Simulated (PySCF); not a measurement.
# C4HF4PS: excited-state calculation

The run: excited-state calculation of C4HF4PS, SMILES Fc1pcsc1C(F)(F)F. Method and program: TDDFT PBE0/def2-SVPD, vertical, gas phase, core orbitals frozen in the response (PySCF 2.14.0).

The geometry comes from this level: GFN2-xTB.

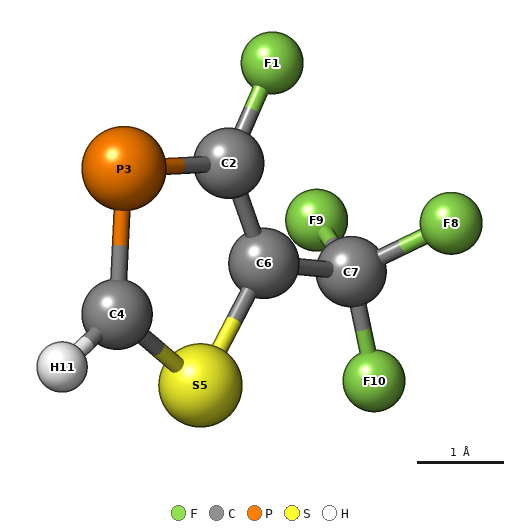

*The structure (ball-and-stick view, seen at a tilt; atoms are numbered from 1 in the order of the input).*

### The input
```
{"job": {"kind": "uv", "xc": "PBE0", "basis": "def2-SVPD", "nstates": 6, "ntriplets": 2}, "charge": 0, "multiplicity": 1}
F     -0.421995     2.220306     0.233347
C      0.346266     1.136399     0.089481
P      2.114430     1.289147     0.015064
C      2.278610    -0.401643    -0.154246
S      0.895194    -1.405341    -0.180734
C     -0.213194    -0.106686    -0.003593
C     -1.681372    -0.383060     0.043778
F     -2.360077     0.293258    -0.893656
F     -2.227074    -0.051942     1.224324
F     -1.949330    -1.682285    -0.150104
H      3.223966    -0.905483    -0.249625
```

The first line tells a small driver script what to run in PySCF; the rest is the geometry in Å.

Launched with:
```bash
OMP_NUM_THREADS=1 python <driver script> task.json out
```

### Output
```
coarse grid: 12560 points
cycle   1  E = -1290.2075999966  dE =  1.894e+00  |g| = 8.941e-01  |ddm| = 5.914e+00
cycle   2  E = -1290.0335882053  dE =  1.740e-01  |g| = 1.371e+00  |ddm| = 2.384e+00
cycle   3  E = -1290.3452905466  dE = -3.117e-01  |g| = 1.495e-01  |ddm| = 1.613e+00
cycle   4  E = -1290.3496090696  dE = -4.319e-03  |g| = 7.864e-02  |ddm| = 4.164e-01
cycle   5  E = -1290.3512249296  dE = -1.616e-03  |g| = 1.884e-02  |ddm| = 1.582e-01
cycle   6  E = -1290.3512947617  dE = -6.983e-05  |g| = 7.595e-03  |ddm| = 4.586e-02
cycle   7  E = -1290.3513101356  dE = -1.537e-05  |g| = 1.824e-03  |ddm| = 1.428e-02
cycle   8  E = -1290.3513109601  dE = -8.245e-07  |g| = 5.795e-04  |ddm| = 4.539e-03
final grid: 120296 points
cycle   9  E = -1290.4987918583  dE = -2.655e-05  |g| = 1.066e-02  |ddm| = 1.019e-01
cycle  10  E = -1290.4987527650  dE =  3.909e-05  |g| = 1.674e-02  |ddm| = 3.988e-02
cycle  11  E = -1290.4988181522  dE = -6.539e-05  |g| = 9.633e-04  |ddm| = 2.699e-02
cycle  12  E = -1290.4988183598  dE = -2.076e-07  |g| = 3.674e-04  |ddm| = 3.033e-03
cycle  13  E = -1290.4988183851  dE = -2.530e-08  |g| = 1.303e-04  |ddm| = 6.490e-04
cycle  14  E = -1290.4988183890  dE = -3.802e-09  |g| = 4.574e-05  |ddm| = 3.813e-04
cycle  15  E = -1290.4988183895  dE = -5.105e-10  |g| = 1.343e-05  |ddm| = 9.244e-05
```

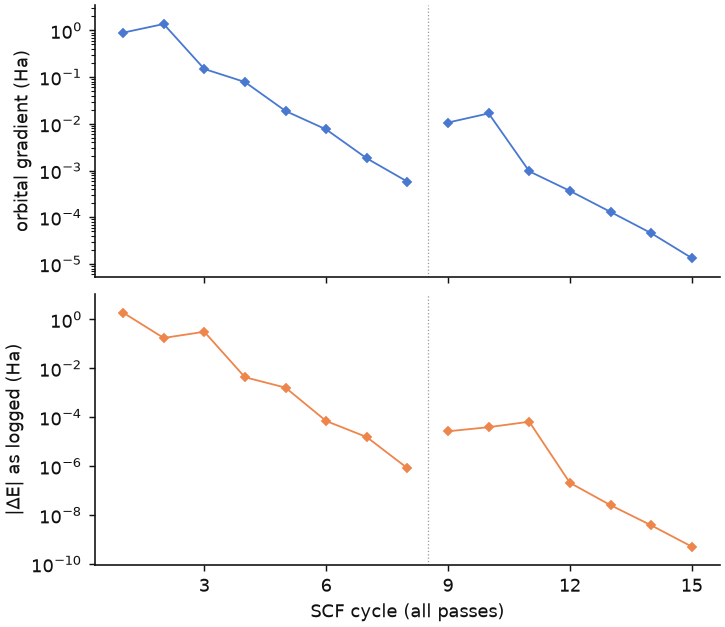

*Convergence of the self-consistent field: orbital gradient and size of the energy change against the SCF cycle. The dotted line marks the change from a coarse to the final integration grid.*

The first 8 cycles use a coarse grid, the final grid takes over at cycle 9, and the field converges after 15 cycles in all.

```
converged SCF energy = -1290.4988183895

Static polarisability (au): isotropic 89.083, principal 60.744 95.996 110.509

Singlet excitations
state   eV       nm        f      main configurations
  1   4.8715    254.5   0.07816   H->L 0.61, H-1->L 0.24
  2   5.1860    239.1   0.05945   H-1->L 0.68, H->L 0.27
  3   5.3419    232.1   0.00481   H-2->L 0.97
  4   5.5889    221.8   0.00041   H->L+2 0.95
  5   5.8795    210.9   0.00242   H-1->L+2 0.97
  6   6.1112    202.9   0.14902   H->L+1 0.87

Triplet excitations (Tamm-Dancoff, eV): 3.1737 3.7167
```

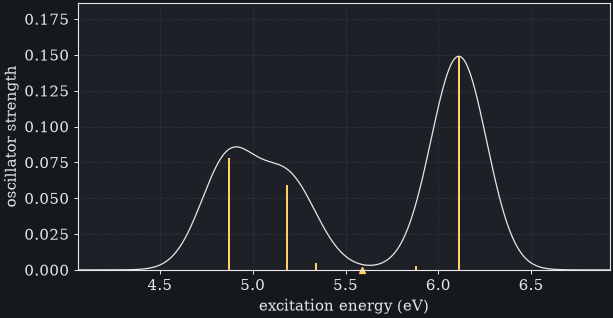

*Computed excitations as sticks (degenerate states added up, dark ones marked on the axis), with a Gaussian envelope of 0.35 eV full width at half maximum, scaled to the tallest.*

Of the 6 states the lowest lies at 4.87 eV (f = 0.078); the strongest line is at 6.11 eV, or 203 nm (f = 0.149).

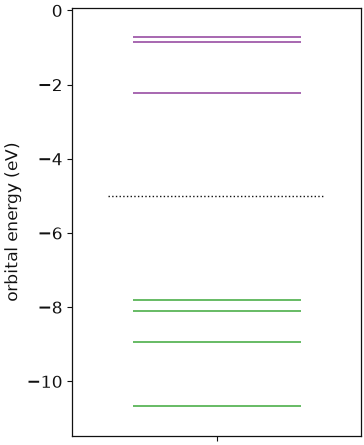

*Orbital energies near the frontier; the dotted line parts filled from empty levels, and levels within 0.02 eV of each other stand side by side.*

Highest filled −7.79 eV, lowest empty −2.21 eV, 5.58 eV apart.

### Results in brief

| quantity | value |
| --- | --- |
| outcome | converged |
| total energy | −1290.498818 hartree |
| HOMO | −7.79 eV |
| LUMO | −2.21 eV |
| dipole moment | 3.06 D |
| mean polarisability | 89.08 a.u. |
| lowest singlet excitation | 4.87 eV |
| hardware | 1 CPU thread, shared host |
| wall time | 75 s |
| peak memory | 0.94 GiB |

Hardware: one thread of Arm Neoverse N1. The machine was shared with other jobs.
